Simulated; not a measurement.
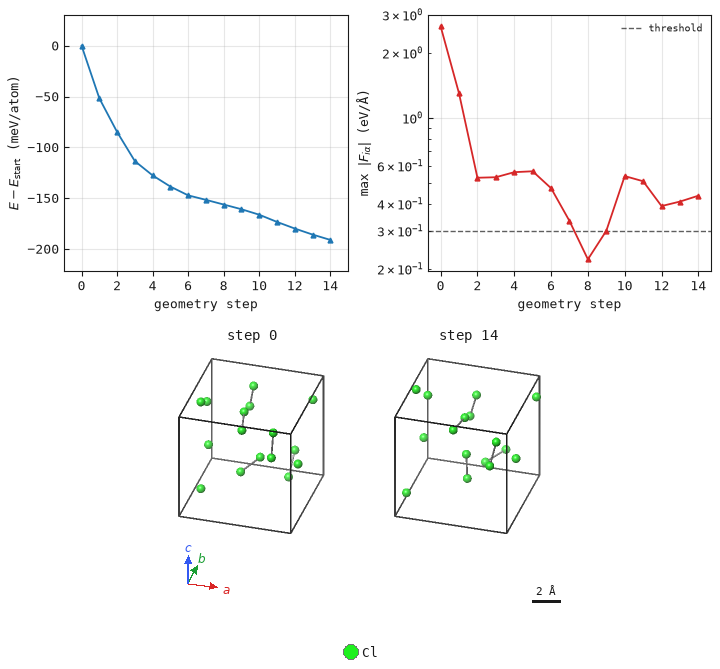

First and last geometry of a relaxation of an amorphous cell of composition Cl, with the history of the run. A ball-and-stick model of the cell of the calculation, seen from a free direction.

The cell holds 8 Cl2. The run prepares the start of a later molecular dynamics calculation, from a guessed geometry.

Level of theory: DFT PBE, scalar-relativistic, plane waves, PAW.

Input file:
```yaml
crystal:
  lattice:
    - [8.434327, 0.0, 0.0]
    - [0.0, 8.434327, 0.0]
    - [0.0, 0.0, 8.434327]
  atoms:
    - { symbol: Cl, position: [0.4103554, 0.87846, 0.8682312] }
    - { symbol: Cl, position: [0.3650932, 0.9155003, 0.6365861] }
    - { symbol: Cl, position: [0.0917753, 0.3522738, -0.0391375] }
    - { symbol: Cl, position: [0.1276839, 0.2319362, 0.16411] }
    - { symbol: Cl, position: [0.7623877, 0.9348808, 0.2496318] }
    - { symbol: Cl, position: [0.7522564, 0.7799053, 0.0680829] }
    - { symbol: Cl, position: [0.4277577, 0.4223551, 0.2738829] }
    - { symbol: Cl, position: [0.5978419, 0.4403971, 0.440694] }
    - { symbol: Cl, position: [-0.0454191, 0.3763981, 0.4706315] }
    - { symbol: Cl, position: [0.1006248, 0.5562656, 0.412331] }
    - { symbol: Cl, position: [0.9262048, 0.9286164, 0.7893776] }
    - { symbol: Cl, position: [1.037227, 0.7234541, 0.7377773] }
    - { symbol: Cl, position: [0.488374, 0.253326, 0.8014067] }
    - { symbol: Cl, position: [0.4410956, 0.4835457, 0.8443456] }
    - { symbol: Cl, position: [0.7852764, 0.1984111, 0.8597566] }
    - { symbol: Cl, position: [0.7766837, 0.1699414, 0.6227002] }
basis:
  ecutwfc: 420.0
kpoints:
  mp_grid: { grid: [1, 1, 1] }
hamiltonian:
  xc: pbe
scf:
  occupations: { method: fermi_dirac, width: 0.02 }
  lower_state_search: "off"
relax:
  f_tol: 0.3
  max_steps: 15
  adjacent_minimum: "off"
```

Launched with:
```bash
dft run input.yaml --threads 1 --pin off --max-ram 3072MiB --backend cpu --events-out ev --progress --plain --runs-dir out
```

**Read the history and describe the run.**

The relaxation stopped without meeting its thresholds, so the last structure isn't shown to be converged. It used up its limit of 15 steps. After 14 geometry steps the energy has fallen by 191 meV per atom. Largest force component: 2.7 eV/Å at the start, 0.44 eV/Å at the end. The forces were under the threshold at step 8 (counted from 0), but the run went on from there. The largest move is that of Cl6, 1.78 Å roughly along [−3 1 2]. The cell doesn't change. Some distances before and after: Cl11–Cl16 2.777 → 3.839 Å, Cl3–Cl12 3.681 → 2.684 Å, Cl13–Cl15 2.594 → 3.476 Å, Cl9–Cl16 2.632 → 3.111 Å. Cost: 35 s on 1 thread of Arm Neoverse V2 (shared host), peak memory 0.46 GiB.

Limits of the set-up: the periodic images lie only 8.4 Å apart, so the values are limited by the cell's size.
